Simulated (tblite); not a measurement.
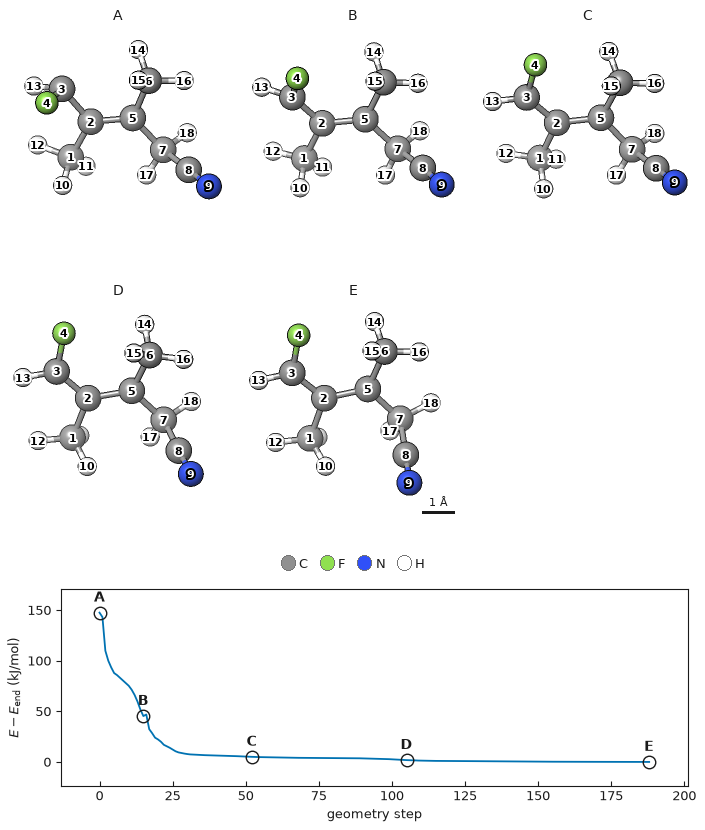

Frames of a relaxation of C$_{7}$H$_{9}$FN (multiplicity 2), marked on the history of the run. A ball-and-stick model, seen at a tilt.

Theory: GFN2-xTB geometry optimisation, gas phase (tblite 0.8.0). 

> What happens along the run?

The atom that moves furthest after the best rigid fit is F4 (1.56 Å). Largest moves by element: F 1.56 Å, N 1.32 Å, H 0.90 Å, C 0.68 Å. Near-neighbour distances that change, for instance: C2–C3 1.497 → 1.371 Å, C2–C5 1.330 → 1.395 Å, C1–H12 1.142 → 1.086 Å, C7–C8 1.485 → 1.446 Å. Among the angles between lasting bonds that change: C2–C3–H13 106.5° → 124.1°, C2–C3–F4 110.7° → 124.2°, C3–C2–C5 118.7° → 124.8°. Among other motions, groups turn about C5–C7 by about 40°, C1–C2 by about 30°. Over 188 geometry steps the energy falls by 147.5 kJ/mol. The run took 2.7 s on 1 thread of Intel(R) Xeon(R) Platinum 8259CL CPU @ 2.50GHz, with other jobs on the host. From step 0 to 15: F4 moves most (0.91 Å), energy −102.2 kJ/mol. From step 15 to 52: F4 moves most (0.63 Å), energy −40.3 kJ/mol. From step 52 to 105: N9 moves most (0.75 Å), energy −3.25 kJ/mol. From step 105 to 188: N9 moves most (0.60 Å), energy −1.82 kJ/mol.

```csv
step,"E − E(0), kJ/mol"
0,0.00
1,-4.34
2,-37.65
3,-47.49
4,-54.13
5,-59.69
6,-61.74
7,-64.33
8,-66.83
9,-69.43
10,-72.27
19,-123.53
29,-139.25
38,-141.01
47,-141.83
57,-142.88
66,-143.36
76,-143.56
85,-143.74
94,-144.27
104,-145.61
113,-146.46
122,-146.62
132,-146.86
141,-147.09
151,-147.24
160,-147.35
169,-147.42
179,-147.47
188,-147.53
```
